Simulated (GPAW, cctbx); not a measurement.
# How the k-point mesh changes the density of YSn₃

YSn₃ (space group Pm3̄m, No. 221), with a = 4.712 Å. Three structure factors of the conventional cell, by PBE in GPAW, with meshes from 2 × 2 × 2 to 5 × 5 × 5 at a cutoff of 450 eV. The cell and the atoms were relaxed with PBE first.

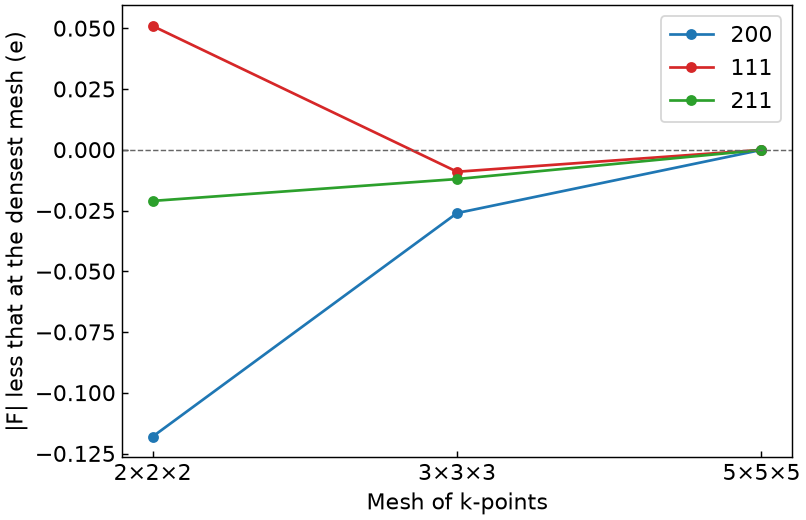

At 2 × 2 × 2 the worst of the three is off by 0.118 e from the last run. At 3 × 3 × 3, the last step before it, the difference is 0.026 e at most. Bonding changes these structure factors by 0.30, 0.17 and 0.12 e, against which the error of the coarsest run isn't small.

Values given without a source come from calculations.

What the underlying runs cost (YSn3), on shared hosts:

| program | run | level | atoms | k-mesh | cutoff | hardware | runs | wall time |
| --- | --- | --- | --- | --- | --- | --- | --- | --- |
| GPAW | SCF and density | PBE | 4 | 5×5×5 | 450 eV | 4 MPI ranks of Arm Neoverse N1 | 1 | 16 s |
| cctbx | structure factors | – | – | – | – | 1 thread of Arm Neoverse N1 | 3 | 0.4 to 0.43 s each |
| GPAW | SCF and density | PBE | 4 | 2×2×2 | 450 eV | 4 MPI ranks of Arm Neoverse N1 | 1 | 11 s |
| GPAW | SCF and density | PBE | 4 | 3×3×3 | 450 eV | 4 MPI ranks of Arm Neoverse N1 | 1 | 11 s |

Each time is that of one step. Some steps read the files of earlier runs, which need not all be listed here.
